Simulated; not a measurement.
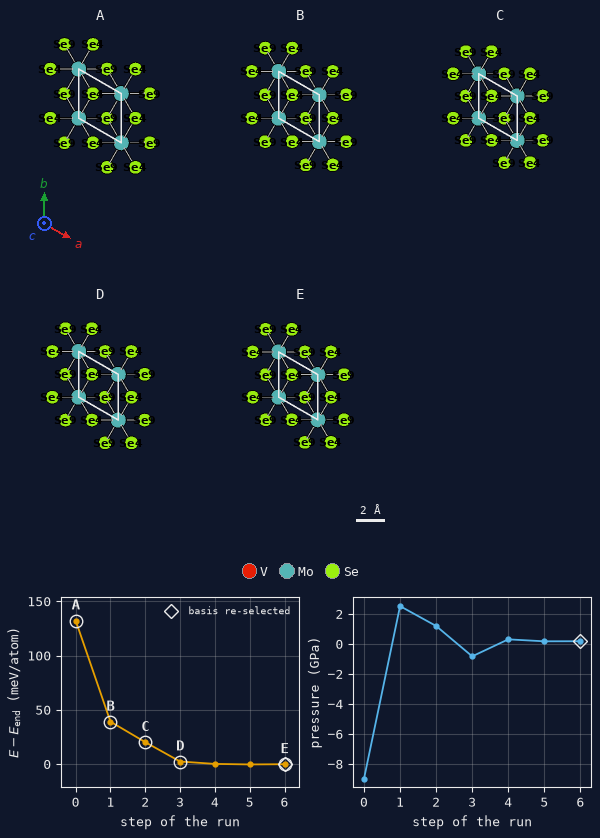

Frames of a relaxation of solid VMo$_{2}$Se$_{6}$ (a generated structure, set up in P-3m1) (coarse preliminary run), marked on the history of the run. A ball-and-stick model of the cell of the calculation, seen along the c axis.

Theory: DFT PBE, scalar-relativistic, plane waves, PAW. Set-up: plane-wave cutoff 420 eV; k-point mesh 6 × 6 × 1; occupations gaussian; smearing width 0.1 eV; collinear spin; cell and atoms relaxed; force threshold 0.04 eV/Å; at most 70 steps.

### Describe the path.

After 5 accepted moves (6 points after the start) the energy has fallen by 132 meV per atom. Largest force component: 1.4 eV/Å at the start, 0.023 eV/Å at the end. Pressure: −8.98 GPa at the start and 0.19 GPa at the end. At 1 point the geometry stayed and the basis and grid were re-selected for the new cell (energy shift of 0.2 meV per atom at most each time). The largest moves relative to the cell, 0.16 Å, are those of Se atoms. By element the largest moves are Se 0.16 Å, Mo 0.11 Å. V stays in place. The drawn cell changes as follows: a = b 3.588 → 3.300 Å (−8.0 %), c 19.679 → 20.943 Å (+6.4 %); the volume changes by −10.0 %. Some distances before and after: Se–V 2.642 → 2.480 Å, Mo–Se 2.642 → 2.562 Å. Among the angles between lasting bonds that change: Mo–Se–Mo 85.5° → 80.2°, Se–Mo–Se 94.5° → 99.8°, Se–Mo–Se 85.5° → 80.2°. The space group stays P-3m1 (No. 164). The program noted that the starting moments weren't kept. The run may lie on a higher electronic state than the lowest, so the end point isn't shown to be the ground-state structure. Cost: 8.8 min on 1 thread of Intel(R) Xeon(R) Processor @ 2.50GHz (Skylake/Cascade Lake) (shared host), peak memory 0.71 GiB. From step 0 to 1: Se atoms move most (0.12 Å), volume −10.7 %, energy −93.2 meV per atom. From step 1 to 2: Se atoms move most (0.16 Å), volume −8.0 %, energy −18.9 meV per atom. From step 2 to 3: Se atoms move most (0.20 Å), volume +8.6 %, energy −17.8 meV per atom. From step 3 to 6: Se atoms move most (0.04 Å), volume +0.9 %, energy −2.5 meV per atom.

```json
{"step": "0", "E − E(0), meV/atom": "0.00", "largest force component, eV/Å": "1.3853", "pressure, GPa": "-8.98", "volume, Å³/atom": "24.376", "note": ""}
{"step": "1", "E − E(0), meV/atom": "-93.24", "largest force component, eV/Å": "1.0105", "pressure, GPa": "2.53", "volume, Å³/atom": "21.770", "note": ""}
{"step": "2", "E − E(0), meV/atom": "-112.11", "largest force component, eV/Å": "0.5070", "pressure, GPa": "1.21", "volume, Å³/atom": "20.037", "note": ""}
{"step": "3", "E − E(0), meV/atom": "-129.95", "largest force component, eV/Å": "0.1147", "pressure, GPa": "-0.82", "volume, Å³/atom": "21.757", "note": ""}
{"step": "4", "E − E(0), meV/atom": "-132.15", "largest force component, eV/Å": "0.0754", "pressure, GPa": "0.32", "volume, Å³/atom": "21.745", "note": ""}
{"step": "5", "E − E(0), meV/atom": "-132.65", "largest force component, eV/Å": "0.0230", "pressure, GPa": "0.18", "volume, Å³/atom": "21.943", "note": ""}
{"step": "6", "E − E(0), meV/atom": "-132.43", "largest force component, eV/Å": "0.0233", "pressure, GPa": "0.19", "volume, Å³/atom": "21.943", "note": "same geometry, new basis"}
```

Limits of the set-up: layers or molecules are held without a dispersion correction, so their spacing is unreliable.
